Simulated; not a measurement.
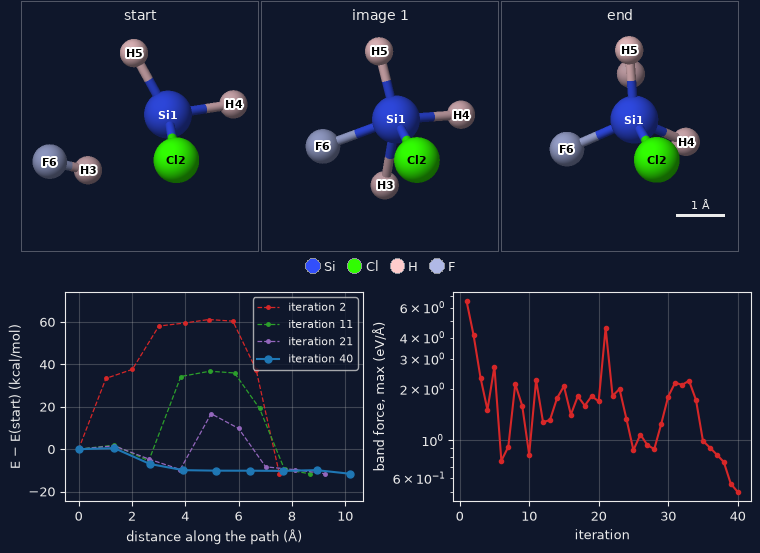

NEB run on SiH3ClF (multiplicity 2), made up at the start of SiH2Cl and HF. Images are numbered from 0 (start) to 8 (end). The plot follows the band through its iterations. Style: ball-and-stick. Shown from a free direction.

These are results of an electronic-structure code, UKS LDA/def2-SVP, not measurements. Settings: 7 movable images; climbing image; force threshold 0.5 eV/Å; iteration limit 60; starting path through a guess of the saddle point.

Did the band converge, and can the barrier be trusted?

Answer. The run met only a loose threshold, so the barrier can't be trusted yet. The band converged in 40 iterations. The largest component of the band force went from 6.5 to 0.5 eV/Å. The climbing image converged on the top of the path. Its curvatures weren't checked. So low a barrier is close to what the force threshold can resolve. The force threshold is so loose that the height of the top is at best an upper bound. The first iteration put the highest image at 90.7 kcal/mol. The energy climbs by 0.5 kcal/mol to image 1 and then falls by 12.1 kcal/mol, so the end point sits at −11.6 kcal/mol.

Limits of the set-up: the start holds two separate molecules, 2.3 Å apart at their closest, whose relative position is a soft coordinate and is computed without a dispersion correction.

Cost: the LDA/def2-SVP path search behind this (6 atoms in its input) took 5.1 min (wall time) on one thread of AMD EPYC 7R43 (Zen 3), with a peak memory of 0.15 GiB. Launch command: `dft run input.yaml --threads 1 --pin off --max-ram 2048MiB --backend cpu --events-out ev --progress --plain --runs-dir out`. The host was shared, and the program was a development build.
